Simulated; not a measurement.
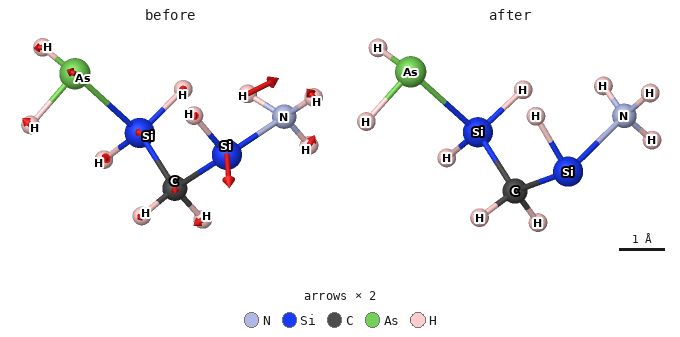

The structure of CH10AsNSi2 before (left) and after (right) a relaxation, at one scale. The red arrows give the displacements, 2 times their true length.

Style: ball-and-stick. Shown at a tilt.

The run was meant to prepare an end point of a later path (hydrogen shift) calculation, from a guessed geometry; whether the relaxed structure still is that end point isn't judged here.

Computed with RHF/def2-SVP.

The input:
```yaml
crystal:
  periodic: [false, false, false]
  atoms:
    - { symbol: "N", position_ang: [0.2492, 1.471, 1.9259] }
    - { symbol: Si, position_ang: [0.163, -0.2454, 1.5842] }
    - { symbol: C, position_ang: [0.942, -0.5925, -0.0774] }
    - { symbol: Si, position_ang: [0.1131, 0.2681, -1.4431] }
    - { symbol: As, position_ang: [-2.082, -0.667, -1.6623] }
    - { symbol: H, position_ang: [-0.1991, 1.6664, 2.868] }
    - { symbol: H, position_ang: [1.2331, 1.7954, 1.9697] }
    - { symbol: H, position_ang: [-1.1878, -0.6955, 1.5596] }
    - { symbol: H, position_ang: [-0.2833, 1.50298, 1.03314] }
    - { symbol: H, position_ang: [2.0211, -0.2185, -0.0213] }
    - { symbol: H, position_ang: [0.9701, -1.6878, -0.2248] }
    - { symbol: H, position_ang: [0.7846, 0.0741, -2.6863] }
    - { symbol: H, position_ang: [-0.1156, 1.7228, -1.1708] }
    - { symbol: H, position_ang: [-1.5352, -1.9739, -2.2246] }
    - { symbol: H, position_ang: [-2.284, -0.0346, -3.0531] }
basis:
  gaussian: { orbitals: def2-SVP }
hamiltonian:
  xc: hf
relax:
  f_tol: 0.02
  max_steps: 50
```

Launched with:
```bash
dft run input.yaml --threads 2 --pin off --max-ram 3072MiB --backend cpu --events-out ev --progress --plain --runs-dir out
```

**Summarise the run.**

Si2 moves most after the best rigid fit: 0.47 Å. By element the largest moves are Si 0.47 Å, H 0.45 Å, As 0.11 Å, C 0.07 Å, N 0.02 Å. Near-neighbour distances that change, for instance: Si2–H9 1.887 → 2.681 Å, N1–Si2 1.752 → 2.092 Å, Si2–H8 1.424 → 1.519 Å, Si2–C3 1.868 → 1.957 Å. Bond angles that change, for instance: Si2–N1–H9 80.6° → 115.2°, N1–Si2–H8 111.1° → 88.4°, H6–N1–H9 122.7° → 107.9°. After 7 geometry steps the energy has fallen by 69.8 kcal/mol. Largest force component: 7.9 eV/Å at the start, 0.014 eV/Å at the end. The run took 24 s on 2 threads of AMD EPYC 9R14 (Zen 4), on a shared host, peak memory 0.46 GiB.

Limits of the set-up: Hartree-Fock leaves out electron correlation.
